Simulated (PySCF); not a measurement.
**Frequency calculation, with input and output: MoH₂O₃**

System: MoH₂O₃.
Method: UKS-based PBE0, Mo def2-TZVP with ECP28, O def2-TZVP, H def2-TZVP; non-relativistic Hamiltonian with a scalar-relativistic core potential; density fitting (PySCF 2.14.0).

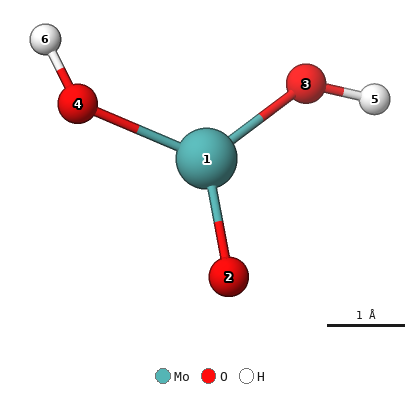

**Figure 1.** The input geometry (ball-and-stick view, seen at a tilt; atoms are numbered from 1 in the order of the input). Sticks mark near contacts. Bond lengths as drawn: H–O 0.96 Å and Mo–O 1.66 to 1.87 Å.

**Input**
```python
from pyscf import gto, scf, dft
mol = gto.M(atom='''
Mo     0.034359     0.001912    -0.005715
O      1.666107    -0.083139    -0.283804
O     -0.837025     1.646655     0.203635
O     -0.892188    -1.619080     0.088685
H     -0.528206     2.553459     0.186115
H     -1.809034    -1.855055     0.234143''',
    basis={'Mo': 'def2-TZVP', 'O': 'def2-TZVP', 'H': 'def2-TZVP'},
    ecp={'Mo': 'def2-TZVP'},
    charge=0, spin=0)
mf = dft.UKS(mol, xc='PBE0')
mf.grids.atom_grid = (75, 302)
aux = {'Mo': 'def2-universal-JKFIT', 'O': 'def2-universal-JKFIT', 'H': 'def2-universal-JKFIT'}
mf = mf.density_fit(auxbasis=aux)
mf.conv_tol = 1e-09
mf.diis_space = 10
mf.max_cycle = 60
mf.verbose = 4
mf.kernel()
```

The script is an equivalent of the set-up of the self-consistent field. The run itself was carried out by a driver, which started from the orbitals of the step before it where there was one and computed the further properties.

Launched with:
```bash
OMP_NUM_THREADS=4 python axn.py task.json out
```

**What the program printed**
```
init E= -295.014837473168
  alpha nocc = 20  HOMO = -0.221477930688426  LUMO = -0.082119545257104
  beta  nocc = 20  HOMO = -0.221480405370219  LUMO = -0.082119545257104
  HOMO = -0.221477930688  LUMO = -0.0821195452571  gap/eV = 3.79213
cycle= 1 E= -295.014837473159  delta_E= 9.27e-12  |g|= 6.94e-06  |ddm|= 7.29e-06
  alpha nocc = 20  HOMO = -0.221476955753715  LUMO = -0.0821187352030073
  beta  nocc = 20  HOMO = -0.22147944175801  LUMO = -0.0821187352030073
  HOMO = -0.221476955754  LUMO = -0.082118735203  gap/eV = 3.79213
Extra cycle  E= -295.014837473095  delta_E= 6.37e-11  |g|= 1.5e-05  |ddm|= 1.18e-05
converged SCF energy = -295.014837473095  <S^2> = 0.58726194  2S+1 = 1.8300404
```

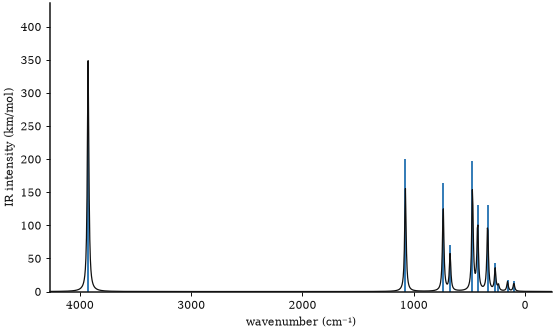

**Figure 2.** Harmonic infrared spectrum, unscaled: sticks (degenerate modes added up, dark ones marked on the axis) with a Lorentzian envelope of 16 cm⁻¹ full width, scaled to the tallest stick. 12 modes from 100 to 3928 cm⁻¹, none imaginary. The strongest line is at 3925 cm⁻¹ (349 km/mol). All modes, in cm⁻¹ (km/mol): 100 (15.8), 157 (18.1), 239 (10.9), 269 (43), 336 (130), 426 (131), 472 (198), 674 (71), 736 (163), 1075 (200), 3925 (349), 3928 (111).

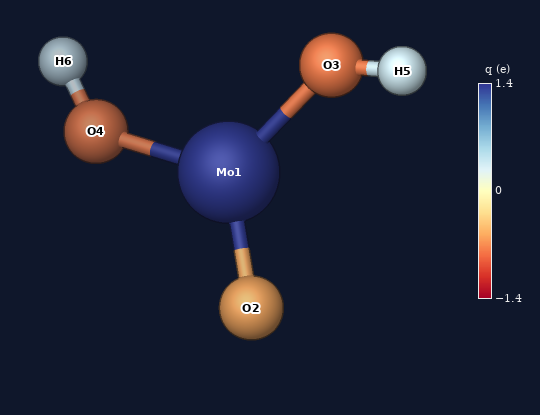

**Figure 3.** Mulliken charges, as the colour of each atom (ball-and-stick view, seen at a tilt; atoms are numbered from 1 in the order of the input). By element: Mo +1.36, O −0.76 to −0.56 and H +0.35 e.

**Key numbers**

- outcome: converged
- total energy: −295.014837 hartree
- ⟨S²⟩: 0.587
- HOMO: −6.03 eV
- LUMO: −2.23 eV
- zero-point energy: 0.028107 hartree
- dipole moment: 2.80 D
- wavenumbers, lowest and highest: 100 and 3928 cm⁻¹
- hardware: 4 threads of Arm Neoverse V1, 24 GiB of memory available, shared host
- wall time: 3.5 min (CPU time 12 min)
- peak memory: 2.2 GiB

**Remarks**

Checks after the run noted: the SCF density has lower symmetry than the nuclear frame; spin contamination. ⟨S²⟩ is 0.59 against 0.00 for a pure state: the solution is spin-contaminated.
